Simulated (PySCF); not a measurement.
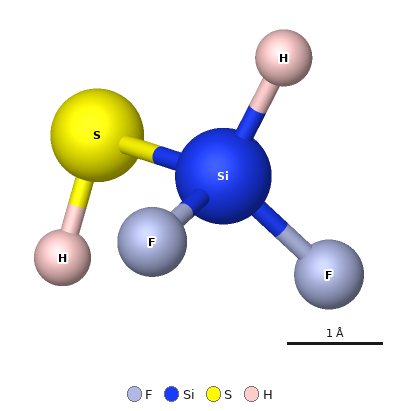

*The structure as given in the input (ball-and-stick view, seen at a tilt).*

**SiH$_{2}$SF$_{2}$ (charge +1): single-point calculation**

System: SiH$_{2}$SF$_{2}$, charge +1, multiplicity 2.
Method: B3LYP/cc-pVTZ, UKS (PySCF 2.14.0).

The geometry is that of the parent species in another charge or spin state. The geometry comes from this level: PBE0-D4/def2-TZVP.

**Input file (calc.py)**
```python
from pyscf import gto, dft

molecule = gto.Mole()
molecule.atom = '''
F   -0.390100  -1.503700   0.703600
Si   0.413300  -0.308900   0.041100
F    0.491500  -0.663200  -1.501700
S   -0.555100   1.532600   0.355800
H    1.769100  -0.249400   0.605800
H   -1.686500   1.128700  -0.250700
'''
molecule.max_memory = 1860
molecule.spin = 1
molecule.basis = 'cc-pvtz'
molecule.charge = 1
molecule.verbose = 3
molecule.build()

myscf = dft.UKS(molecule, xc='b3lyp')
myscf.grids.level = 4
myscf.conv_tol = 1e-10
myscf.kernel()
if not myscf.converged:
    myscf = myscf.newton().run(myscf.mo_coeff, myscf.mo_occ)

etot = myscf.e_tot
print('E(%s) = %.9f' % ('B3LYP', etot))
```

Launched with:
```bash
OMP_NUM_THREADS=1 python calc.py
```

**The program's output**
```
WARN: HOMO -0.311265448648761 >= LUMO -0.311265448648761

converged SCF energy = -888.483932099225  <S^2> = 0.7541744  2S+1 = 2.0041701
E(B3LYP) = -888.483932099
```

**Results in brief**

```csv
quantity,value
outcome,converged
total energy,−888.483932 hartree
basis functions,156
⟨S²⟩,0.754
hardware,"1 thread of Arm Neoverse V1, 24 GiB of memory available, shared host"
wall time,64 s
peak memory,1.1 GiB
```

Also noted for this run: dipole of an ion depends on the origin.
